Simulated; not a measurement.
**Geometry relaxation, with input and output: SiHCl₂OF (charge −1)**

- system: SiHCl₂OF, charge −1, multiplicity 2
- method: r2SCAN/def2-SVP, UKS

The geometry comes from this level: PBE0-D4/def2-TZVP. Figures and captions count atoms from 1; the log counts them from 0 in places.

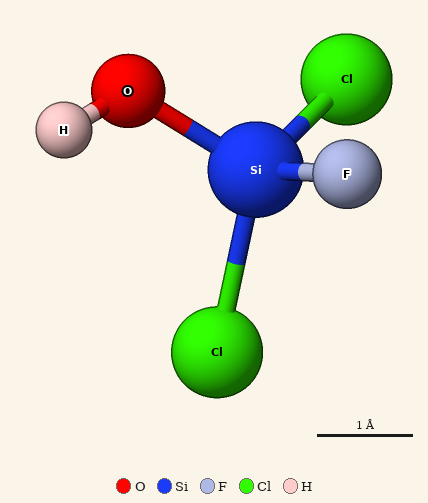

Fig. 1: The structure as given in the input (ball-and-stick view, seen at a tilt).

Input file
```yaml
crystal:
  periodic: [false, false, false]
  atoms:
    - {symbol: O, position_ang: [-0.507700, 0.453700, 1.122500]}
    - {symbol: Si, position_ang: [0.219500, 0.013400, -0.247400]}
    - {symbol: F, position_ang: [1.583200, -0.726700, 0.044400]}
    - {symbol: Cl, position_ang: [-0.921300, -1.272900, -1.319600]}
    - {symbol: Cl, position_ang: [0.618000, 1.683900, -1.294500]}
    - {symbol: H, position_ang: [-0.949600, -0.215500, 1.648500]}
basis:
  gaussian: {orbitals: def2-SVP}
total_charge: -1
magnetization: {spin_polarized: true, initial_magnetization: 1}
hamiltonian: {xc: r2scan}
relax: {}
```

Run on 1 thread of Arm Neoverse V1, 24 GiB of memory available, shared host.

Launch command:
```bash
dft run job.yaml --threads 1 --pin off --max-ram 3480MiB --events-out events.jsonl --progress --plain --runs-dir runs
```

What the program printed
```
The last accepted step is kept in runs//last_step.txt (removed where the run ends without a failure and the disk answers)
Functional definition: r2SCAN
  name "r2SCAN"
  parameter k0 = 0.174
  parameter k1 = 0.065
  parameter a1 = 4.9479
  exchange = r2scan_x(k0 = k0, k1 = k1, a1 = a1)
  correlation = r2scan_c
935 factors; their error is unknown
mean field evaluation 1: about -37684.2998 eV, gradient 3.0e1 eV
mean field evaluation 2: about -37656.6209 eV, gradient 8.5e1 eV
mean field evaluation 4: about -37687.9448 eV, gradient 5.4e0 eV
mean field evaluation 8: about -37688.0623 eV, gradient 2.5e-1 eV
mean field evaluation 16: about -37687.9966 eV, gradient 1.4e-3 eV
mean field -37687.99663832 eV, -1385.0083306168 hartree, gradient 3.8e-5 eV, S^2 0.751915; 1 other end points of the search recorded, 0 dependent functions left out
the calculation of the forces begins
reference -37687.99664830 eV, -1385.0083309835 hartree; 34, 33 occupied and 53, 54 virtual orbitals, 935 factors
relax step   1: F+E_penalty+E_count = -37687.99663832 eV  Δ(F+E_penalty+E_count) = +0.000e0 eV  max|allowed force component| = 3.022e0 eV/Å  Δτ_max = 0.0000 Å  (52 SCF iters, accepted)
these checks for a lower state are left out or cut short: starts, cluster_reference, orbital_swaps, neighbouring_geometries, increment
935 factors; their error is unknown
mean field evaluation 32: about -37689.1180 eV, gradient 6.4e-4 eV
mean field -37689.11804231 eV, -1385.0495414532 hartree, gradient 1.1e-5 eV, S^2 0.754007; 0 other end points of the search recorded, 0 dependent functions left out
[... from here on the field's lines of each further geometry are left out, up to the last ...]
relax step   2: F+E_penalty+E_count = -37689.11804231 eV  Δ(F+E_penalty+E_count) = -1.121e0 eV  max|allowed force component| = 1.349e0 eV/Å  Δτ_max = 0.1847 Å  (41 SCF iters, accepted)
relax step   3: F+E_penalty+E_count = -37689.59598731 eV  Δ(F+E_penalty+E_count) = -4.779e-1 eV  max|allowed force component| = 2.242e0 eV/Å  Δτ_max = 0.1948 Å  (40 SCF iters, accepted)
relax step   4: F+E_penalty+E_count = -37689.89164415 eV  Δ(F+E_penalty+E_count) = -2.957e-1 eV  max|allowed force component| = 1.894e0 eV/Å  Δτ_max = 0.1950 Å  (39 SCF iters, accepted)
relax step   5: F+E_penalty+E_count = -37690.07805610 eV  Δ(F+E_penalty+E_count) = -1.864e-1 eV  max|allowed force component| = 1.649e0 eV/Å  Δτ_max = 0.1946 Å  (40 SCF iters, accepted)
relax step   6: F+E_penalty+E_count = -37690.26446338 eV  Δ(F+E_penalty+E_count) = -1.864e-1 eV  max|allowed force component| = 1.550e0 eV/Å  Δτ_max = 0.1951 Å  (40 SCF iters, accepted)
relax step   7: F+E_penalty+E_count = -37690.43449520 eV  Δ(F+E_penalty+E_count) = -1.700e-1 eV  max|allowed force component| = 1.076e0 eV/Å  Δτ_max = 0.1958 Å  (35 SCF iters, accepted)
relax step   8: F+E_penalty+E_count = -37690.52747727 eV  Δ(F+E_penalty+E_count) = -9.298e-2 eV  max|allowed force component| = 6.995e-1 eV/Å  Δτ_max = 0.1951 Å  (39 SCF iters, accepted)
relax step   9: F+E_penalty+E_count = -37690.55990652 eV  Δ(F+E_penalty+E_count) = -3.243e-2 eV  max|allowed force component| = 4.815e-1 eV/Å  Δτ_max = 0.0713 Å  (34 SCF iters, accepted)
relax step  10: F+E_penalty+E_count = -37690.57477339 eV  Δ(F+E_penalty+E_count) = -1.487e-2 eV  max|allowed force component| = 1.839e0 eV/Å  Δτ_max = 0.1924 Å  (41 SCF iters, accepted)
relax step  11: F+E_penalty+E_count = -37690.63529495 eV  Δ(F+E_penalty+E_count) = -6.052e-2 eV  max|allowed force component| = 4.206e-1 eV/Å  Δτ_max = 0.0861 Å  (33 SCF iters, accepted)
relax step  12: F+E_penalty+E_count = -37690.64237308 eV  Δ(F+E_penalty+E_count) = -7.078e-3 eV  max|allowed force component| = 2.715e-1 eV/Å  Δτ_max = 0.1021 Å  (33 SCF iters, accepted)
relax step  13: F+E_penalty+E_count = -37690.65111243 eV  Δ(F+E_penalty+E_count) = -8.739e-3 eV  max|allowed force component| = 1.607e-1 eV/Å  Δτ_max = 0.0924 Å  (33 SCF iters, accepted)
relax step  14: F+E_penalty+E_count = -37690.62510459 eV  Δ(F+E_penalty+E_count) = +2.601e-2 eV  max|allowed force component| = 7.997e-1 eV/Å  Δτ_max = 0.1045 Å  (34 SCF iters, rejected (line search))
relax step  15: F+E_penalty+E_count = -37690.65931445 eV  Δ(F+E_penalty+E_count) = -8.202e-3 eV  max|allowed force component| = 5.598e-2 eV/Å  Δτ_max = 0.0486 Å  (35 SCF iters, accepted)
relax step  16: F+E_penalty+E_count = -37690.66004874 eV  Δ(F+E_penalty+E_count) = -7.343e-4 eV  max|allowed force component| = 1.096e-1 eV/Å  Δτ_max = 0.0242 Å  (35 SCF iters, accepted)
relax step  17: F+E_penalty+E_count = -37690.66037810 eV  Δ(F+E_penalty+E_count) = -3.294e-4 eV  max|allowed force component| = 3.848e-2 eV/Å  Δτ_max = 0.0111 Å  (37 SCF iters, accepted)
relax step  18: F+E_penalty+E_count = -37690.66039352 eV  Δ(F+E_penalty+E_count) = -1.542e-5 eV  max|allowed force component| = 2.073e-2 eV/Å  Δτ_max = 0.0023 Å  (27 SCF iters, accepted)
the calculation of the forces begins
reference -37690.66042419 eV, -1385.1062229416 hartree; 34, 33 occupied and 53, 54 virtual orbitals, 935 factors
relax step  19: F+E_penalty+E_count = -37690.66041615 eV  Δ(F+E_penalty+E_count) = -2.263e-5 eV  max|allowed force component| = 3.603e-3 eV/Å  Δτ_max = 0.0015 Å  (25 SCF iters, accepted)
935 factors; their error is unknown
mean field evaluation 160: about -37690.6125 eV, gradient 4.8e0 eV
```

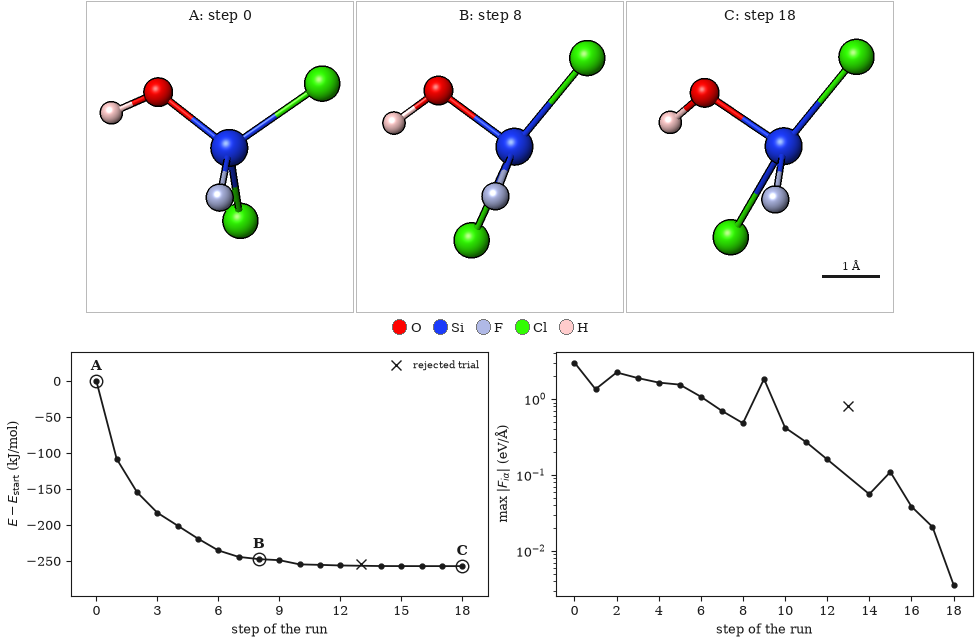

Fig. 2: Frames of the relaxation (ball-and-stick view, seen at a tilt) above the curves, on which the letters mark them (the first geometry is step 0 here and step 1 in the log).

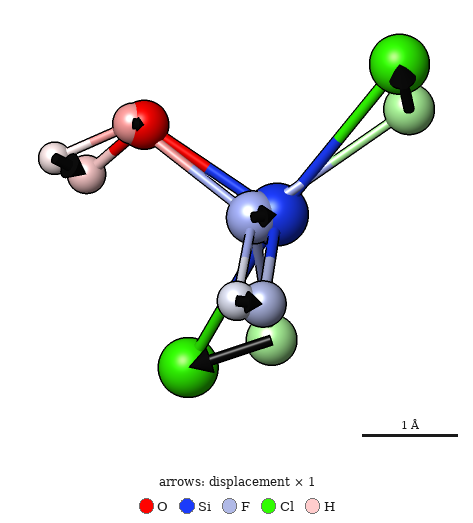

Fig. 3: Start (faint) and end (solid) with the displacements as black arrows, at true length (ball-and-stick view, seen at a tilt). The two geometries are laid on each other by the best rigid fit. The atom that moves furthest after the best rigid fit is Cl4 (0.93 Å). By element the largest moves are Cl 0.93 Å, H 0.45 Å, F 0.29 Å, Si 0.29 Å, O 0.12 Å. Distances before and after: Si2–Cl4 2.026 → 2.371 Å, Si2–Cl5 2.011 → 2.237 Å, O1–Si2 1.612 → 1.689 Å, Si2–F3 1.579 → 1.653 Å. Among the angles that change: Cl4–Si2–Cl5 111.3° → 163.9°, O1–Si2–Cl4 111.7° → 91.0°, Si2–O1–H6 118.9° → 104.5°. After 18 geometry steps the energy has fallen by 257.0 kJ/mol. Largest force component: 3 eV/Å at the start, 0.0036 eV/Å at the end. The line search rejected the trial step at point 13 (counted from 0) and went back. (Atoms are counted from 1 in the order of the input.)

```
mean field -37690.66041615 eV, -1385.1062226463 hartree, gradient 8.9e-5 eV, S^2 0.753321; 1 other end points of the search recorded, 0 dependent functions left out
the calculation of the forces begins
reference -37690.66042419 eV, -1385.1062229416 hartree; 34, 33 occupied and 53, 54 virtual orbitals, 935 factors
Total energy: -37690.66042419 eV, -1385.1062229416 hartree
Atom 0 at    -0.482231     0.462231     1.025707 Å, force    -0.001369     0.001587     0.003032 eV/Å
Atom 1 at     0.141213     0.128036    -0.508556 Å, force     0.000554    -0.001494    -0.003603 eV/Å
Atom 2 at     1.575422    -0.661977    -0.284513 Å, force     0.001408    -0.000758    -0.000507 eV/Å
Atom 3 at    -1.154797    -1.852173    -0.651585 Å, force     0.000147     0.000114     0.000047 eV/Å
Atom 4 at     1.004770     2.161390    -0.858019 Å, force     0.000005     0.000658     0.000388 eV/Å
Atom 5 at    -1.042278    -0.301606     1.230866 Å, force    -0.000745    -0.000107     0.000644 eV/Å
Dipole moment:    -0.094628    -0.038446     0.117010 e Å
```

Trajectory as extended XYZ (Å, eV, eV/Å), 19 frames, from step=1 to step=19
```
6
Properties=species:S:1:pos:R:3:forces:R:3 step=1 energy=-37687.99664
O    -0.5077    0.4537    1.1225    1.0590   3.0218  -0.8822
Si    0.2195    0.0134   -0.2474   -1.4137   0.1714   2.3525
F     1.5832   -0.7267    0.0444    2.5126  -1.4062   0.1666
Cl   -0.9213   -1.2729   -1.3196   -1.3738  -1.9263  -1.8258
Cl    0.6180    1.6839   -1.2945    0.9546   2.8368  -2.1499
H    -0.9496   -0.2155    1.6485   -1.7388  -2.6975   2.3388
6
Properties=species:S:1:pos:R:3:forces:R:3 step=2 energy=-37689.11804
O    -0.5281    0.4686    1.2084   -0.4123   0.0788   1.3490
Si    0.1803    0.0317   -0.1941   -1.2658   0.7978  -0.7698
F     1.5763   -0.7345    0.0463    1.2279  -0.7982   0.2999
Cl   -0.9317   -1.3593   -1.4697   -0.2848  -0.9306  -0.4708
Cl    0.6994    1.7739   -1.4337    0.7286   0.9947  -0.7622
H    -0.9542   -0.2445    1.7968    0.0063  -0.1425   0.3538
6
Properties=species:S:1:pos:R:3:forces:R:3 step=3 energy=-37689.59599
O    -0.5646    0.4634    1.2772   -0.8201  -1.6269   2.2416
Si    0.1029    0.1056   -0.2025   -0.7036   0.3362  -1.7798
F     1.5110   -0.7218   -0.0018    0.1216  -0.0392   0.4327
Cl   -0.9216   -1.4904   -1.4939   -0.0123  -0.3523   0.2035
Cl    0.8487    1.8732   -1.5099    0.5603   0.3522  -0.0934
H    -0.9343   -0.2940    1.8848    0.8541   1.3301  -1.0046
6
Properties=species:S:1:pos:R:3:forces:R:3 step=4 energy=-37689.89164
O    -0.6053    0.4403    1.3011   -0.5469  -1.8936   1.5795
Si    0.0094    0.1649   -0.2609    0.0059  -0.2339  -1.1633
F     1.4412   -0.6619   -0.0348   -0.4976   0.3596   0.2858
Cl   -0.9464   -1.6315   -1.4505    0.0898   0.2178   0.4841
Cl    1.0203    1.9655   -1.5174    0.0697  -0.1669   0.3828
H    -0.8771   -0.3414    1.9165    0.8792   1.7170  -1.5688
6
Properties=species:S:1:pos:R:3:forces:R:3 step=5 energy=-37690.07806
O    -0.6522    0.4337    1.2279   -0.2557  -1.5360   0.9000
Si   -0.0598    0.1708   -0.3652    0.6335  -0.3380  -0.0890
F     1.4014   -0.5936   -0.0589   -0.7337   0.2042  -0.0158
Cl   -1.0141   -1.7629   -1.3328    0.1744   0.4428   0.4383
Cl    1.1434    2.0377   -1.3851   -0.3387  -0.3402   0.4150
H    -0.7765   -0.3498    1.8681    0.5202   1.5672  -1.6485
6
Properties=species:S:1:pos:R:3:forces:R:3 step=6 energy=-37690.26446
O    -0.6784    0.4517    1.1113   -0.0858  -1.1200   0.7706
Si   -0.0532    0.1748   -0.4588    0.5519  -0.5710   0.4051
F     1.3571   -0.6441   -0.0855   -0.3485   0.3464  -0.1614
Cl   -1.0428   -1.8326   -1.1558    0.0126   0.3953   0.1769
Cl    1.1584    2.1169   -1.2074   -0.3760  -0.4321   0.3585
H    -0.6991   -0.3309    1.7503    0.2458   1.3814  -1.5497
6
Properties=species:S:1:pos:R:3:forces:R:3 step=7 energy=-37690.43450
O    -0.6868    0.4844    1.0029   -0.0777  -0.8586   0.8180
Si   -0.0351    0.1196   -0.5168    0.5756   0.1350   0.0922
F     1.3900   -0.6310   -0.1097   -0.2009  -0.1501  -0.0864
Cl   -1.0965   -1.8627   -1.0487    0.0388   0.1475   0.1529
Cl    1.1163    2.1022   -1.0168   -0.3376  -0.2101   0.0990
H    -0.6459   -0.2765    1.6430    0.0020   0.9361  -1.0757
6
Properties=species:S:1:pos:R:3:forces:R:3 step=8 energy=-37690.52748
O    -0.6733    0.5051    0.9051    0.0040  -0.1805   0.6995
Si    0.0477    0.1153   -0.5609    0.0697   0.0147  -0.1504
F     1.4189   -0.6971   -0.1298    0.2413   0.0024  -0.0016
Cl   -1.1267   -1.8375   -0.8576   -0.0956  -0.1024  -0.0727
Cl    1.0420    2.1375   -0.8789   -0.0553  -0.0687  -0.0565
H    -0.6665   -0.2874    1.4758   -0.1642   0.3345  -0.4182
6
Properties=species:S:1:pos:R:3:forces:R:3 step=9 energy=-37690.55991
O    -0.6410    0.5129    0.9266    0.0486  -0.2002   0.4815
Si    0.0675    0.1157   -0.5487    0.0269   0.0789  -0.1739
F     1.4499   -0.6902   -0.1391    0.1698  -0.0196  -0.0002
Cl   -1.1403   -1.8307   -0.8350   -0.0523  -0.0878   0.0011
Cl    1.0289    2.1392   -0.8893   -0.0315  -0.0289  -0.0315
H    -0.7229   -0.3110    1.4394   -0.1616   0.2575  -0.2769
6
Properties=species:S:1:pos:R:3:forces:R:3 step=10 energy=-37690.57477
O    -0.5587    0.5253    0.9750   -0.5062  -1.8386   0.6722
Si    0.1049    0.1295   -0.5353    0.0807   0.0915   0.1337
F     1.5105   -0.6759   -0.1900   -0.0011   0.0364  -0.0732
Cl   -1.1577   -1.8326   -0.7416   -0.0055  -0.0123   0.0527
Cl    1.0207    2.1567   -0.8939   -0.0371  -0.0478  -0.0142
H    -0.8776   -0.3670    1.3397    0.4692   1.7708  -0.7712
6
Properties=species:S:1:pos:R:3:forces:R:3 step=11 energy=-37690.63530
O    -0.5204    0.4877    1.0347   -0.1196  -0.4192  -0.0590
Si    0.0993    0.1424   -0.5089    0.1846  -0.0262   0.1220
F     1.5177   -0.6690   -0.2287   -0.0386   0.1148  -0.0805
Cl   -1.1327   -1.8408   -0.7346   -0.0650   0.0146   0.0734
Cl    1.0340    2.1591   -0.9205   -0.0948  -0.1046   0.1056
H    -0.9557   -0.3434    1.3119    0.1333   0.4206  -0.1615
6
Properties=species:S:1:pos:R:3:forces:R:3 step=12 energy=-37690.64237
O    -0.5053    0.4860    1.0016   -0.0619  -0.0177   0.0992
Si    0.1209    0.1410   -0.5227    0.0846   0.0014  -0.0168
F     1.5372   -0.6689   -0.2860    0.1055   0.0133  -0.0374
Cl   -1.1489   -1.9032   -0.6555    0.0707   0.2715   0.0146
Cl    1.0425    2.1868   -0.8364   -0.1477  -0.2531  -0.0278
H    -1.0043   -0.3057    1.2529   -0.0512  -0.0154  -0.0318
6
Properties=species:S:1:pos:R:3:forces:R:3 step=13 energy=-37690.65111
O    -0.4954    0.4535    1.0091    0.0863   0.0866   0.0544
Si    0.1514    0.1208   -0.5141   -0.0013   0.1302   0.0121
F     1.6006   -0.6367   -0.2768   -0.0457  -0.1487   0.0146
Cl   -1.1846   -1.8264   -0.6185    0.0253  -0.1607  -0.0831
Cl    1.0038    2.1522   -0.8511   -0.0080   0.0931  -0.0350
H    -1.0337   -0.3275    1.2054   -0.0566  -0.0005   0.0369
6
Properties=species:S:1:pos:R:3:forces:R:3 step=14 energy=-37690.62510 accepted=F
O    -0.4364    0.4188    1.0671    0.1660   0.4302  -0.1602
Si    0.1660    0.1645   -0.4929   -0.1740  -0.7997   0.1813
F     1.5854   -0.6729   -0.3103   -0.0408   0.2562  -0.0549
Cl   -1.1494   -1.8638   -0.6146   -0.0460   0.0761  -0.0684
Cl    0.9840    2.1569   -0.8573    0.1988   0.3125   0.0162
H    -1.1075   -0.2676    1.1620   -0.1041  -0.2754   0.0859
6
Properties=species:S:1:pos:R:3:forces:R:3 step=15 energy=-37690.65931
O    -0.4703    0.4594    1.0347   -0.0382  -0.0453  -0.0525
Si    0.1444    0.1288   -0.5049    0.0420  -0.0451   0.0193
F     1.5826   -0.6589   -0.2848   -0.0493   0.0070  -0.0150
Cl   -1.1612   -1.8547   -0.6504    0.0164   0.0267   0.0173
Cl    0.9971    2.1572   -0.8577    0.0280   0.0560  -0.0153
H    -1.0504   -0.2958    1.2169    0.0011   0.0008   0.0461
6
Properties=species:S:1:pos:R:3:forces:R:3 step=16 energy=-37690.66005
O    -0.4843    0.4660    1.0245   -0.0585  -0.1096  -0.0018
Si    0.1412    0.1291   -0.5093    0.0122   0.0127   0.0166
F     1.5730   -0.6640   -0.2780   -0.0020   0.0117  -0.0112
Cl   -1.1585   -1.8505   -0.6516    0.0042   0.0052   0.0013
Cl    1.0043    2.1642   -0.8602   -0.0028  -0.0183   0.0013
H    -1.0338   -0.3089    1.2286    0.0469   0.0983  -0.0062
6
Properties=species:S:1:pos:R:3:forces:R:3 step=17 energy=-37690.66038
O    -0.4831    0.4629    1.0253   -0.0067  -0.0029   0.0251
Si    0.1412    0.1283   -0.5076   -0.0109   0.0044  -0.0385
F     1.5745   -0.6626   -0.2858    0.0186  -0.0052   0.0086
Cl   -1.1535   -1.8520   -0.6509   -0.0043  -0.0045   0.0009
Cl    1.0052    2.1612   -0.8576    0.0023   0.0027   0.0023
H    -1.0422   -0.3019    1.2305    0.0011   0.0056   0.0016
6
Properties=species:S:1:pos:R:3:forces:R:3 step=18 energy=-37690.66039
O    -0.4818    0.4622    1.0255   -0.0047   0.0018  -0.0079
Si    0.1404    0.1281   -0.5097    0.0146  -0.0026   0.0207
F     1.5748   -0.6618   -0.2845   -0.0048   0.0016  -0.0083
Cl   -1.1543   -1.8526   -0.6505   -0.0013   0.0010  -0.0036
Cl    1.0052    2.1614   -0.8569   -0.0024  -0.0008  -0.0041
H    -1.0422   -0.3014    1.2302   -0.0014  -0.0011   0.0032
6
Properties=species:S:1:pos:R:3:forces:R:3 step=19 energy=-37690.66042
O    -0.4822    0.4622    1.0257   -0.0014   0.0016   0.0030
Si    0.1412    0.1280   -0.5086    0.0006  -0.0015  -0.0036
F     1.5754   -0.6620   -0.2845    0.0014  -0.0008  -0.0005
Cl   -1.1548   -1.8522   -0.6516    0.0001   0.0001   0.0000
Cl    1.0048    2.1614   -0.8580    0.0000   0.0007   0.0004
H    -1.0423   -0.3016    1.2309   -0.0007  -0.0001   0.0006
```

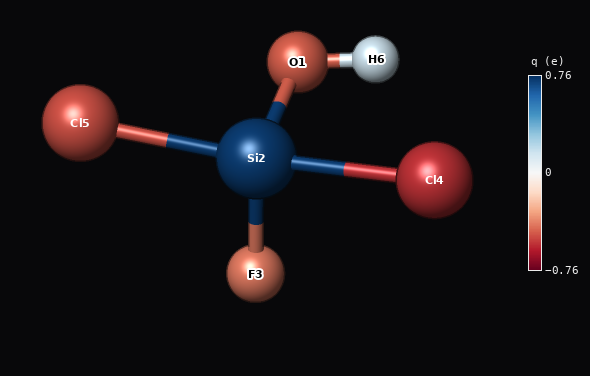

Fig. 4: Mulliken charges, as the colour of each atom (ball-and-stick view, seen at a tilt; atoms are numbered from 1 in the order of the input). By element: O −0.45, Si +0.72, F −0.39, Cl −0.55 to −0.49 and H +0.16 e.

Key numbers

| quantity | value |
| --- | --- |
| outcome | converged |
| total energy | −1385.106223 hartree |
| basis functions | 87 |
| largest force | 0.004 eV/Å |
| ⟨S²⟩ | 0.753 |
| SCF solution under orbital rotations | stable |
| wall time | 3.9 min |
| peak memory | 0.21 GiB |
